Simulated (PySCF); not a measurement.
**H8N2Si2 (SMILES N[SiH2]N[SiH3]): density, localisation and related maps**

```xyz
12

N    -2.2089   -0.1658   -0.7122
Si   -0.9852    0.0111    0.4911
N     0.4943   -0.1359   -0.3961
Si    2.1068    0.0855    0.1784
H    -3.1659   -0.1912   -0.4017
H    -2.1412    0.4035   -1.5413
H    -0.9080    1.3005    1.1865
H    -1.2321   -1.0803    1.4382
H     0.4108   -0.6979   -1.2281
H     2.5071   -0.9511    1.1391
H     2.1629    1.3928    0.8299
H     2.9606    0.0281   -1.0097
```

Geometry: GFN2-xTB.

Method: PBE0/def2-SVPD, SCF density, gas phase (PySCF).

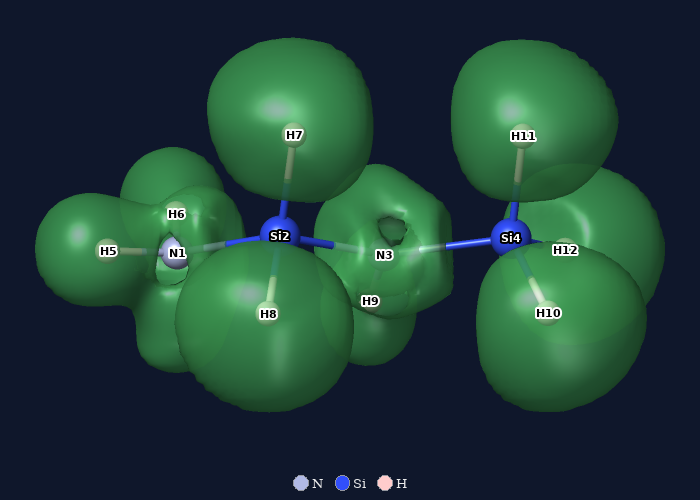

Figure 1. Isosurface of the ELF at 0.75 (green), seen from one side. Only the valence region is drawn (cores and ρ < 0.01 e/Å³ removed).

Describe the localisation domains.

The surface consists of five regions around hydrogen nuclei and two joined regions spread over several atoms (H, N), in which their bonds and any lone pairs are merged.


Si–N (1.73 Å): the ELF peaks at about 0.90 between the atoms; a shared but strongly polarised pair. N–H (1.01 Å): the ELF climbs to about 1 towards the hydrogen, as it does in any bond to H; a covalent bond by its length.

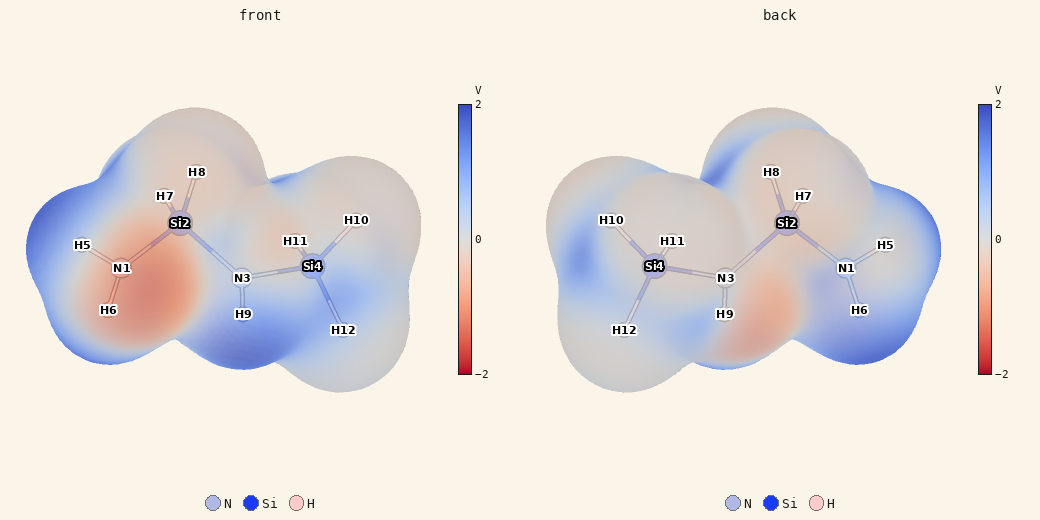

Figure 2. The electrostatic potential painted on the density surface at 0.002 e/bohr³, seen from the front and from behind; red is negative and blue positive.

Where is the surface potential most negative and most positive?

The most negative region (about −1.2 V) lies over N1, the most positive (about +1.7 V) over H5, H6 and H9. N1 is a likely acceptor of a hydrogen bond.

What dipole moment does the calculation give?

Its dipole moment is 1.34 D.

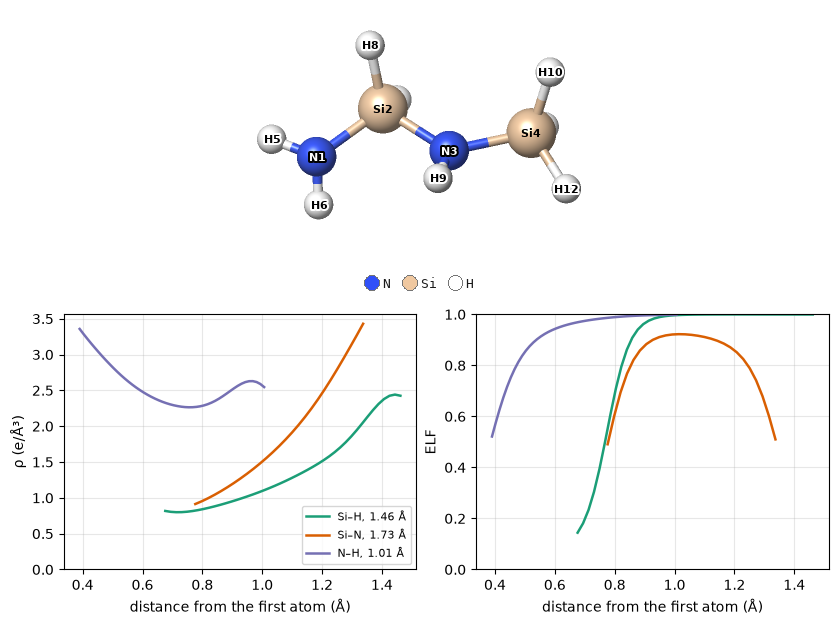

Figure 3. Electron density and electron localisation function along straight lines between neighbouring atoms. The curves leave out the atomic cores. The structure is drawn too.

What can be read from the curves?

Si–H (1.46 Å): the density is about 0.8 e/Å³ at the midpoint; the ELF climbs to about 1 towards the hydrogen.
Si–N (1.73 Å): ρ at the midpoint is about 1.1 e/Å³; the ELF peaks at about 0.90 between the atoms; a polar covalent bond.
N–H (1.01 Å): ρ at the midpoint is about 2.8 e/Å³; the ELF climbs to about 1 towards the hydrogen: a covalent bond by its length.

Cost: the TDDFT PBE0/def2-SVPD run behind this (12 atoms in its input) needed 16 s of wall time on one thread of Intel Xeon Platinum 8488C, with a peak memory of 0.64 GiB. The host was shared, so the time is rough.
